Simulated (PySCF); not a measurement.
# C3H5O (SMILES [CH2]OC=C): UPBE/6-31G(d) (spherical functions)

Aim: the vertical doublet–quartet gap of C3H5O at UPBE/6-31G* (spherical functions), from 2 runs. The job is set up through a Python script.

Program for the calculation: PySCF 2.14.0.

**1. Starting point**

The species is C3H5O (9 atoms), meant as a doublet with charge 0. As SMILES, `[CH2]OC=C`. Geometry: relaxed at PBE0-D4/def2-TZVP.

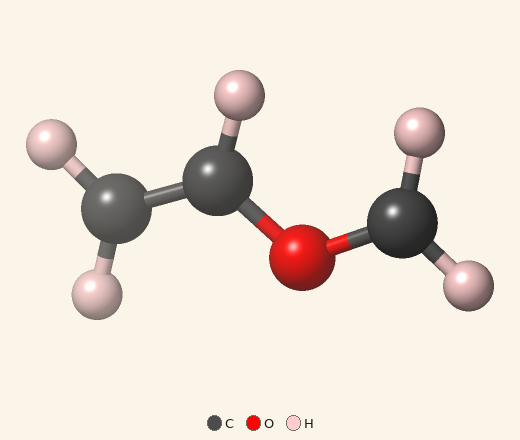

The structure, seen from a chosen angle (carbon dark grey, oxygen red, hydrogen pink).

**2. A single-point energy at UPBE/6-31G(d) (spherical functions)**

Contents of calc.py:

```python
# [CH2]OC=C
from pyscf import gto, dft

system = gto.Mole()
system.atom = '''
C   -0.140400   1.803800  -0.142100
O    0.253500   0.580100  -0.556500
C   -0.009700  -0.482000   0.241800
C    0.367700  -1.709400  -0.080700
H   -0.005300   2.580300  -0.878200
H   -0.871000   1.870300   0.655300
H   -0.548900  -0.247300   1.156500
H    0.133900  -2.529400   0.582600
H    0.908500  -1.912600  -0.995900
'''
system.verbose = 3
system.basis = '6-31g*'
system.spin = 1
system.max_memory = 1860
system.build()

mf = dft.UKS(system)
mf.xc = 'pbe'
mf.conv_tol = 1e-10
mf.grids.level = 6
mf.kernel()
if not mf.converged:
    mf = mf.newton().run(mf.mo_coeff, mf.mo_occ)

etot = mf.e_tot
print('E = %.10f Eh' % etot)
```

On the command line:

```console
$ OMP_NUM_THREADS=1 python calc.py
```

The program printed:

```text
WARN: HOMO -0.169539243586118 >= LUMO -0.169539243586119

converged SCF energy = -192.198757924673  <S^2> = 0.75328422  2S+1 = 2.0032815
E = -192.1987579247 Eh
```

Wall time 36 s (1 thread of Arm Neoverse V2, shared host); peak memory 0.37 GiB.

**3. The quartet, same level**

Contents of job.py:

```python
from pyscf import gto, dft

mol = gto.Mole()
mol.atom = '''
C     -0.265318     3.408688    -0.268530
O      0.479046     1.096230    -1.051633
C     -0.018330    -0.910848     0.456936
C      0.694852    -3.230298    -0.152501
H     -0.010016     4.876060    -1.659557
H     -1.645951     3.534355     1.238338
H     -1.037271    -0.467329     2.185468
H      0.253034    -4.779873     1.100954
H      1.716816    -3.614290    -1.881978
'''
mol.max_memory = 1860
mol.basis = '6-31g*'
mol.unit = 'bohr'
mol.verbose = 3
mol.spin = 3
mol.build()

calc0 = dft.UKS(mol)
calc0.xc = 'pbe'
calc0.grids.level = 6
calc0.conv_tol = 1e-10
calc0.kernel()
if not calc0.converged:
    calc0 = calc0.newton().run(calc0.mo_coeff, calc0.mo_occ)

energy = calc0.e_tot
print('Final energy', energy)
```

On the command line:

```console
$ OMP_NUM_THREADS=1 python job.py
```

The program printed:

```text
WARN: HOMO -0.067884410007693 >= LUMO -0.303891574012416

WARN: HOMO 0.037743665087842 >= LUMO -0.111594347949573

WARN: HOMO -0.0267346350544706 >= LUMO -0.166448649848436

WARN: HOMO -0.0382295214706971 >= LUMO -0.178614043350184

WARN: HOMO -0.0329514843556109 >= LUMO -0.17095271815991

WARN: HOMO -0.0343160571663974 >= LUMO -0.171456244808903

WARN: HOMO -0.0341816141023088 >= LUMO -0.171290253809633

WARN: HOMO -0.0341649686450616 >= LUMO -0.171232389704684

WARN: HOMO -0.0341798680754253 >= LUMO -0.171235297769918

WARN: HOMO -0.0341751753963409 >= LUMO -0.171233541406034

WARN: HOMO -0.0341755270833328 >= LUMO -0.1712343277036

WARN: HOMO -0.0341757351312895 >= LUMO -0.171234704839502

WARN: HOMO -0.034175173618741 >= LUMO -0.171234218344003

converged SCF energy = -192.022518551361  <S^2> = 3.7582307  2S+1 = 4.0041132
Final energy -192.02251855136063
```

It took 34 s on 1 thread of Arm Neoverse V2, shared host; peak memory 0.37 GiB.

**4. Outcome**

Level: UPBE/6-31G* (spherical functions).

| quantity | value |
| --- | --- |
| doublet: total energy | -192.19876 Eh |
| doublet: dipole moment | 0.98 D |
| doublet: HOMO energy (highest over α and β) | -3.50 eV |
| doublet: LUMO energy (lowest over α and β) | -1.71 eV |
| doublet: ⟨S²⟩ | 0.753 |
| quartet: total energy | -192.02252 Eh |
| quartet: dipole moment | 0.77 D |
| quartet: HOMO energy (highest over α and β) | -0.93 eV |
| quartet: ⟨S²⟩ | 3.758 |
| vertical energy of the quartet above the doublet | 4.796 eV |

In words: At this shape the quartet lies 4.80 eV (463 kJ/mol) above the doublet. Mulliken charges (doublet) run from -0.41 on C4 to +0.16 on H9.
